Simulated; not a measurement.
The input:

```
crystal:
  lattice:
    - [3.7292755645, 0.0, 0.0]
    - [-1.8646377822, 3.2296473766, 0.0]
    - [0.0, 0.0, 32.0]
  atoms:
    - { symbol: Pb, position: [0.0, 0.0, 0.5] }
    - { symbol: F, position: [0.3333333333, 0.6666666667, 0.540128549] }
    - { symbol: F, position: [0.3333333333, 0.6666666667, 0.459871451] }
  periodic: [true, true, false]
basis:
  ecutwfc: 500
kpoints:
  mp_grid: { grid: [9, 9, 1] }
  band_path:
    path:
      - [0, 0, 0]
      - [0.5, 0, 0]
      - [0.333333333333, 0.333333333333, 0]
      - [0, 0, 0]
    npoints: 8
hamiltonian:
  xc: r2scan
scf:
  occupations: { method: gaussian, width: 0.02 }
output:
  forces: true
  stress: true
  eigenvalues: true
  populations: true
```

Predict the main features of the band structure. The path is Γ–M–K–Γ.

The material is gapped. The gap along this path is 3.90 eV and indirect, from the valence-band top at K to the conduction-band bottom at M; the smallest direct gap is 4.21 eV, at M. The top valence level at K is a single band, not degenerate (spin aside). The top valence band spans 1.4 eV and the lowest conduction band 1.6 eV. The direct gaps are 4.50 eV at K, 4.21 eV at M and 5.64 eV at Γ.

Spin-orbit coupling is left out, which matters for Pb.

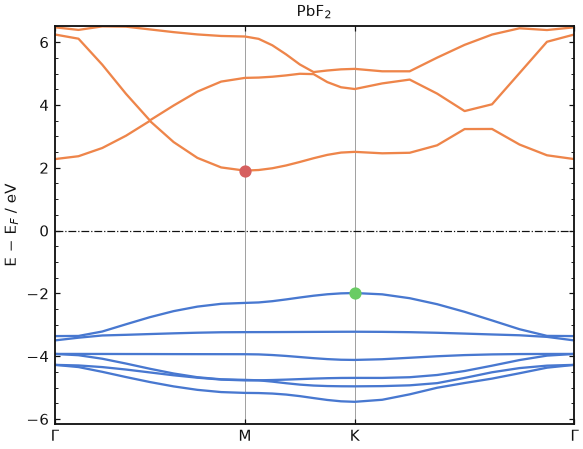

Band structure. Energies are counted from the Fermi level.

Cost: the r2SCAN single point behind this (3 atoms in its input) needed 42 s (wall time) on one thread (processor not recorded). The program was a development build.
